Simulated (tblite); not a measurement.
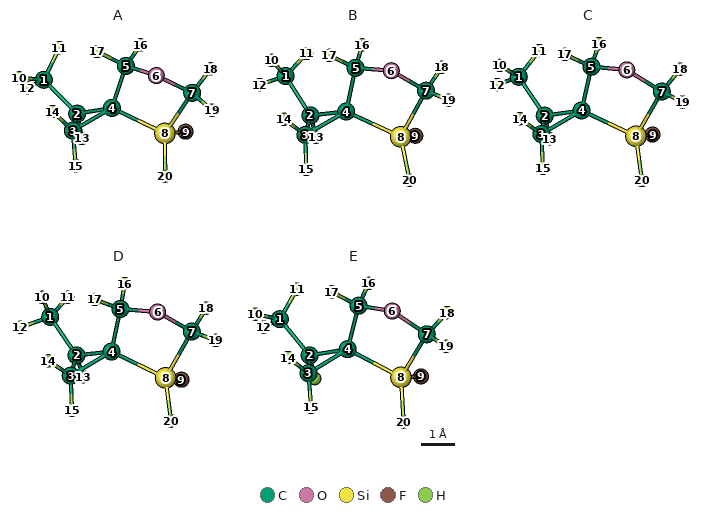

5 geometries from one relaxation of C$_{6}$H$_{11}$FOSi, in shuffled order. A ball-and-stick model, seen at a tilt.

Theory: GFN2-xTB geometry optimisation, gas phase in tblite 0.8.0. 

> Put them in the order of the run, from the start to the converged end.

A, E, C, B, D. They are steps 0, 20, 41, 51, 86, at +68.0 kJ/mol, +8.91 kJ/mol, +5.28 kJ/mol, +2.85 kJ/mol relative to the last. The atom that moves furthest after the best rigid fit is H10 (0.98 Å). By element the largest moves are H 0.98 Å, F 0.27 Å, C 0.26 Å, O 0.15 Å, Si 0.13 Å. Near-neighbour distances that change, for instance: Si8–F9 1.692 → 1.620 Å, C2–C4 1.457 → 1.509 Å, C4–Si8 1.838 → 1.882 Å, C3–H14 1.112 → 1.081 Å. Among the angles between lasting bonds that change: C1–C2–C3 112.1° → 120.8°, F9–Si8–H20 113.6° → 105.2°, Si8–C7–H19 108.4° → 115.9°. Groups turn about C1–C2 by about 45°. Over 86 geometry steps the energy falls by 68.0 kJ/mol. Cost: 0.75 s on 1 thread of Arm Neoverse V1, on a shared host.
